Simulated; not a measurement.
# Ligand exchange: C3H8BCl + Sn(CH3)(SH) → C3H9BS + Sn(CH3)Cl

Species: C3H8BCl `CC(C)BCl`, singlet; Sn(CH3)(SH), singlet; C3H9BS `CC(C)BS`, singlet; Sn(CH3)Cl, singlet. The partners trade Cl for SH: B–Cl and Sn–SH bonds give way to B–SH and Sn–Cl.

Shapes, held fixed at every level: PBE0-D4/def2-TZVP. Flexible molecules stand in one conformer, not always the lowest. Programs: an electronic-structure code. The zero-point and thermal change to 298 K, harmonic and unscaled (PBE0-D4/def2-TZVP), is +1.6 kJ/mol.

| level | kind | ΔH(298 K) (kJ/mol) | less CCSD(T)/def2-TZVPP | core time (sum over the molecules) |
| --- | --- | --- | --- | --- |
| BHLYP-D4/def2-TZVPP | global hybrid | -26.2 | -3.7 | 39 s |
| wB97M-V/def2-TZVPP | range-separated hybrid | -24.5 | -2.0 | 2.4 min |
| B2PLYP/def2-TZVPP | double hybrid | -25.2 | -2.7 | 73 s |
| CCSD(T)/def2-SVP | coupled cluster or CI | -20.3 | +2.2 | 68 s |
| CCSD/def2-SVP | coupled cluster or CI | -21.1 | +1.4 | – |
| CCSD/def2-TZVPP | coupled cluster or CI | -23.9 | -1.4 | – |
| CCSD(T)/def2-TZVPP | coupled cluster or CI | -22.5 | 0.0 | 35 min |

The highest level, CCSD(T)/def2-TZVPP, gives ΔH(298 K) = -22.5 kJ/mol; the levels span -26.2 to -20.3. The column of differences is taken from that level and isn't an error. No measured value is set beside it here. For atoms past krypton def2 sets carry core potentials with scalar relativity. Outer-core shells of Sn are correlated in most correlated rows, in sets that cover them unevenly. Core time is wall time times threads, on shared x86 and Arm servers, and rough.

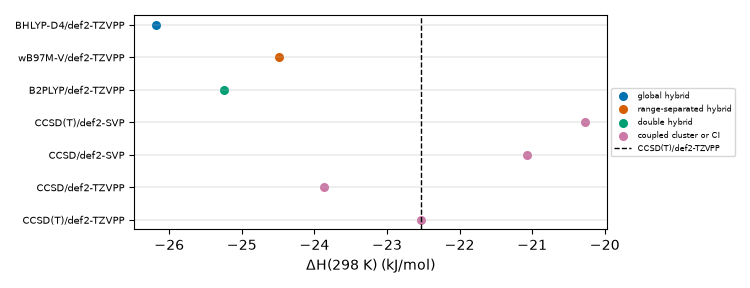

The values of the table, level by level.

Run times: 24 timed runs behind this (inputs of 6 to 14 atoms) needed 1.1 s to 4.4 min of wall time each (median 7 s), on 2 to 4 threads of Arm Neoverse V1 or Arm Neoverse V2 (where recorded). Among them: BHLYP-D4/def2-TZVPP single point (4 runs), 1.2 to 4 s each; CCSD(T)/def2-SVP single point (4 runs), 1.1 to 8 s each; CCSD(T)/def2-TZVPP single point (4 runs), 19 s to 4.4 min each; PBE0-D4/def2-TZVP vibrational analysis (4 runs), 33 s to 3.7 min each. This isn't a like-for-like benchmark. Some hosts were shared, and the program was a development build.
